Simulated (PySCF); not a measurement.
C5H12Si2 (SMILES CC#CC[SiH2][SiH2]C)

```json
{"atom": "C", "x (Å)": "2.6541", "y (Å)": "0.1147", "z (Å)": "1.5408"}
{"atom": "C", "x (Å)": "1.6683", "y (Å)": "-0.6457", "z (Å)": "0.7994"}
{"atom": "C", "x (Å)": "0.8543", "y (Å)": "-1.2827", "z (Å)": "0.1913"}
{"atom": "C", "x (Å)": "-0.1172", "y (Å)": "-2.0290", "z (Å)": "-0.5715"}
{"atom": "Si", "x (Å)": "-0.8889", "y (Å)": "-0.9530", "z (Å)": "-1.9623"}
{"atom": "Si", "x (Å)": "-2.0687", "y (Å)": "0.8150", "z (Å)": "-1.0460"}
{"atom": "C", "x (Å)": "-0.9111", "y (Å)": "2.0232", "z (Å)": "-0.1457"}
{"atom": "H", "x (Å)": "2.3603", "y (Å)": "1.1640", "z (Å)": "1.5922"}
{"atom": "H", "x (Å)": "3.6241", "y (Å)": "0.0470", "z (Å)": "1.0475"}
{"atom": "H", "x (Å)": "2.7495", "y (Å)": "-0.2745", "z (Å)": "2.5551"}
{"atom": "H", "x (Å)": "-0.9015", "y (Å)": "-2.3874", "z (Å)": "0.1004"}
{"atom": "H", "x (Å)": "0.3709", "y (Å)": "-2.9083", "z (Å)": "-0.9981"}
{"atom": "H", "x (Å)": "-1.7263", "y (Å)": "-1.8729", "z (Å)": "-2.7508"}
{"atom": "H", "x (Å)": "0.2183", "y (Å)": "-0.5593", "z (Å)": "-2.8476"}
{"atom": "H", "x (Å)": "-3.0800", "y (Å)": "0.3731", "z (Å)": "-0.0705"}
{"atom": "H", "x (Å)": "-2.8100", "y (Å)": "1.5727", "z (Å)": "-2.0669"}
{"atom": "H", "x (Å)": "-0.3518", "y (Å)": "1.5142", "z (Å)": "0.6343"}
{"atom": "H", "x (Å)": "-0.1908", "y (Å)": "2.4617", "z (Å)": "-0.8310"}
{"atom": "H", "x (Å)": "-1.4631", "y (Å)": "2.8363", "z (Å)": "0.3171"}
```

Geometry: GFN2-xTB.

Computed with PySCF, PBE0/pcSseg-1, SCF density, gas phase, non-relativistic.

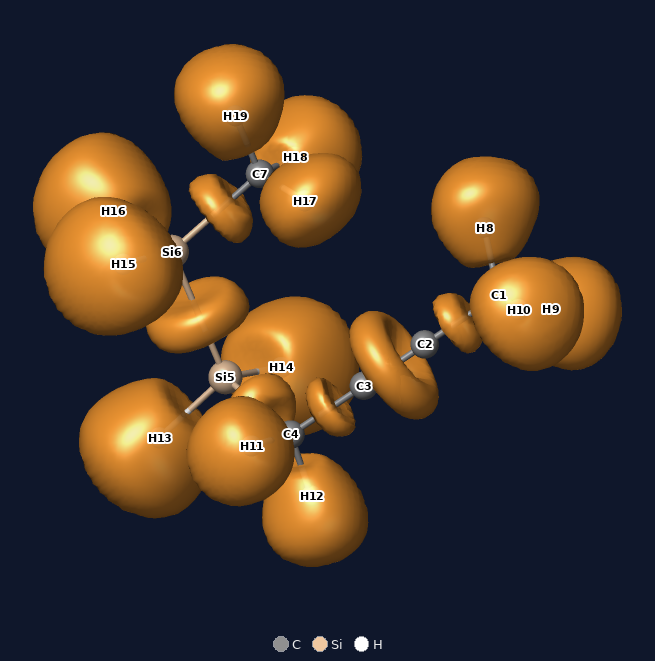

Figure 1. Isosurface of the electron localisation function at 0.8 (orange), seen at an oblique angle. Core shells and regions of very low density are left out.

### What do the ELF domains correspond to?

The ELF exceeds this value in three regions between bonded C–C atoms (shared pairs), two regions between bonded C–Si atoms (shared pairs), one region between bonded Si–Si atoms (shared pairs) and twelve regions around hydrogen nuclei. Along the contacts the grid gives the following. C–C (1.20 Å): the ELF peaks at about 0.80 between the atoms; a multiple bond. C–Si (1.90 Å): the ELF peaks at about 0.95 between the atoms (a covalent bond).

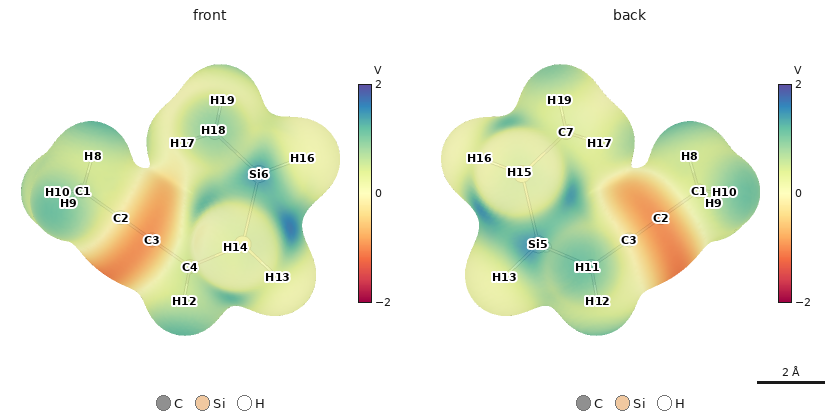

Figure 2. The electrostatic potential painted on the density surface at 0.004 e/bohr³, seen from the front and from behind; red is negative and blue positive.

### Describe the electrostatic potential map.

The most negative region (about −1.0 V, or −23 kcal/mol for a unit charge) lies over C2 and C3, the most positive (about +1.5 V, or +35 kcal/mol for a unit charge) over Si5 and Si6.

Timing: the PBE0/pcSseg-1 NMR shielding run behind this (19 atoms in its input) took 76 s on one thread of Arm Neoverse N1, with a peak memory of 0.86 GiB. The host was shared with other jobs.
